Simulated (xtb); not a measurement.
# GFN2-xTB run of CH4CdOS (SMILES C[S][Cd][OH])

What is the vertical ionisation energy of CH4CdOS at GFN2-xTB? 

The results are computed with xtb 6.7.1.

20 further runs of the same task are left out: 20 set aside as unsound or not needed.

### 1 The structure to begin with

CH4CdOS has 8 atoms, charge 0, and is taken as a singlet. SMILES: `C[S][Cd][OH]`. Geometry: a GFN2-xTB relaxation, a rough one for these elements and not checked as a minimum.

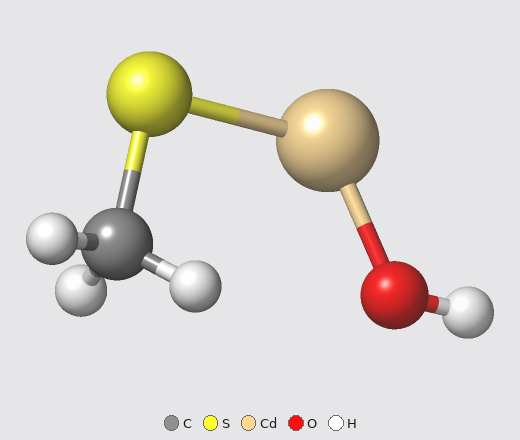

The structure, seen from a chosen angle (carbon grey, sulfur yellow, cadmium orange, oxygen red, hydrogen white).

### 2 Energy and forces at GFN2-xTB

.CHRG

```
0
```

.UHF

```
0
```

in.coord

```
$coord angs
    -0.1021700     1.3129500    -0.3134100  C
     1.5710800     0.9378400     0.3218100  S
     1.2114700    -1.4096700     0.4766200  Cd
    -0.6456300    -2.0491300     0.3582000  O
    -0.2577200     2.3756300    -0.1520500  H
    -0.1422200     1.0908200    -1.3787200  H
    -0.8464600     0.7358200     0.2365400  H
    -0.7883500    -2.9942700     0.4510000  H
$end
```

Started as:

```console
xtb in.coord --gfn2 --json --grad > out.txt 2> xtb.err
```

Standard output:

```text
* xtb version 6.7.1
[...]
          :  # basis functions                  26          :
[...]
          :  # electrons                        22          :
[...]
          :  Hamiltonian                  GFN2-xTB          :
[...]
          :  net charge                          0          :
          :  unpaired electrons                  0          :
[...]
   *** convergence criteria satisfied after 12 iterations ***
[...]
         ::                     SUMMARY                     ::
         :::::::::::::::::::::::::::::::::::::::::::::::::::::
         :: total energy             -12.064115382008 Eh    ::
         :: gradient norm              0.000441824374 Eh/a0 ::
         :: HOMO-LUMO gap              2.382073372125 eV    ::
         ::.................................................::
         :: SCC energy               -12.143651225033 Eh    ::
         :: -> isotropic ES            0.091680505158 Eh    ::
         :: -> anisotropic ES         -0.000616193640 Eh    ::
         :: -> anisotropic XC          0.005205379055 Eh    ::
         :: -> dispersion             -0.004523199067 Eh    ::
         :: repulsion energy           0.079535843025 Eh    ::
         :: add. restraining           0.000000000000 Eh    ::
         :: total charge              -0.000000000000 e     ::
         :::::::::::::::::::::::::::::::::::::::::::::::::::::
[...]
        11        2.0000           -0.3646184              -9.9218 (HOMO)
        12                         -0.2770789              -7.5397 (LUMO)
[...]
     #   Z          covCN         q      C6AA      α(0)
     1   6          3.764    -0.051    21.527     6.613
     2  16          1.812    -0.260   152.235    20.767
     3  48          1.606     0.403   192.153    26.607
     4   8          1.540    -0.601    25.282     6.783
     5   1          0.925     0.073     2.052     2.240
     6   1          0.925     0.067     2.117     2.275
     7   1          0.925     0.088     1.900     2.155
     8   1          0.811     0.281     0.779     1.386
[...]
     #   Z sym  total        # sym  WBO       # sym  WBO       # sym  WBO
 ---------------------------------------------------------------------------
     1   6      3.978 --     2      1.001     5      0.980     6      0.971
                             7      0.951
     2  16      2.204 --     1      1.001     3      0.888     4      0.289
     3  48      1.825 --     2      0.888     4      0.798
     4   8      1.996 --     8      0.900     3      0.798     2      0.289
     5   1      0.995 --     1      0.980
     6   1      0.995 --     1      0.971
     7   1      0.992 --     1      0.951
     8   1      0.921 --     4      0.900
 ---------------------------------------------------------------------------
[...]
molecular dipole:
                 x           y           z       tot (Debye)
 q only:        0.280      -0.334      -0.089
   full:        0.312      -1.124      -0.060       2.970
molecular quadrupole (traceless):
[...]
          | TOTAL ENERGY              -12.064115382008 Eh   |
          | GRADIENT NORM               0.000441824374 Eh/α |
          | HOMO-LUMO GAP               2.382073372125 eV   |
           -------------------------------------------------
[...]
```

Standard error:

```text
normal termination of xtb
```

Run time: 0.034 s. Hardware: 1 thread of Arm Neoverse N1, shared host.

### 3 The doublet cation, same level

mol.xyz

```xyz
8

C     -0.10217000     1.31295000    -0.31341000
S      1.57108000     0.93784000     0.32181000
Cd     1.21147000    -1.40967000     0.47662000
O     -0.64563000    -2.04913000     0.35820000
H     -0.25772000     2.37563000    -0.15205000
H     -0.14222000     1.09082000    -1.37872000
H     -0.84646000     0.73582000     0.23654000
H     -0.78835000    -2.99427000     0.45100000
```

Started as:

```console
xtb mol.xyz --json --gfn 2 --grad --chrg 1 -u 1 > run.log
```

Standard output, shortened:

```text
* xtb version 6.7.1
[...]
          :  # basis functions                  26          :
[...]
          :  # electrons                        21          :
[...]
          :  Hamiltonian                  GFN2-xTB          :
[...]
          :  net charge                          1          :
          :  unpaired electrons                  1          :
[...]
   *** convergence criteria satisfied after 22 iterations ***
[...]
         ::                     SUMMARY                     ::
         :::::::::::::::::::::::::::::::::::::::::::::::::::::
         :: total energy             -11.575210798008 Eh    ::
         :: gradient norm              0.033624724684 Eh/a0 ::
         :: HOMO-LUMO gap              3.207273137768 eV    ::
         ::.................................................::
         :: SCC energy               -11.654746641033 Eh    ::
         :: -> isotropic ES            0.173290888875 Eh    ::
         :: -> anisotropic ES         -0.009647203222 Eh    ::
         :: -> anisotropic XC          0.002906645472 Eh    ::
         :: -> dispersion             -0.003955894651 Eh    ::
         :: repulsion energy           0.079535843025 Eh    ::
         :: add. restraining           0.000000000000 Eh    ::
         :: total charge               1.000000000000 e     ::
         :::::::::::::::::::::::::::::::::::::::::::::::::::::
[...]
        11        1.2090           -0.6051877             -16.4680 (HOMO)
        12                         -0.4873226             -13.2607 (LUMO)
[...]
molecular dipole:
                 x           y           z       tot (Debye)
 q only:        1.565      -0.014       0.253
   full:        2.027      -0.688       0.379       5.527
molecular quadrupole (traceless):
[...]
          | TOTAL ENERGY              -11.575210798008 Eh   |
          | GRADIENT NORM               0.033624724684 Eh/α |
          | HOMO-LUMO GAP               3.207273137768 eV   |
           -------------------------------------------------
[...]
```

Standard error:

```text
normal termination of xtb
```

It took 0.034 s on 1 thread of Arm Neoverse N1, shared host.

### 4 What came out

Level: GFN2-xTB.

| quantity | value |
| --- | --- |
| singlet CH4CdOS: total energy | -12.06412 Eh |
| singlet CH4CdOS: dipole moment | 2.97 D |
| singlet CH4CdOS: HOMO energy | -9.92 eV |
| singlet CH4CdOS: LUMO energy | -7.54 eV |
| singlet CH4CdOS: HOMO–LUMO gap | 2.38 eV |
| singlet CH4CdOS: dispersion energy | -11.88 kJ/mol |
| singlet CH4CdOS: largest force on an atom | 0.016 eV/Å |
| singlet CH4CdOS: mean polarisability (D4 model) | 68.8 bohr³ |
| doublet cation: total energy | -11.57521 Eh |
| doublet cation: HOMO energy (partly filled) | -16.47 eV |
| doublet cation: LUMO energy | -13.26 eV |
| doublet cation: dispersion energy | -10.39 kJ/mol |
| doublet cation: largest force on an atom | 0.973 eV/Å |
| doublet cation: mean polarisability (D4 model) | 65.4 bohr³ |
| vertical ionisation energy (to the doublet cation) | 13.304 eV |

**Reading.** The vertical ionisation energy comes to 13.30 eV (307 kcal/mol). No empirical shift is applied, and without it xTB methods put this difference several eV too high. Mulliken charges (singlet CH4CdOS) run from -0.60 on O4 to +0.40 on Cd3. Mulliken charges (doublet cation) run from -0.47 on O4 to +0.47 on Cd3.
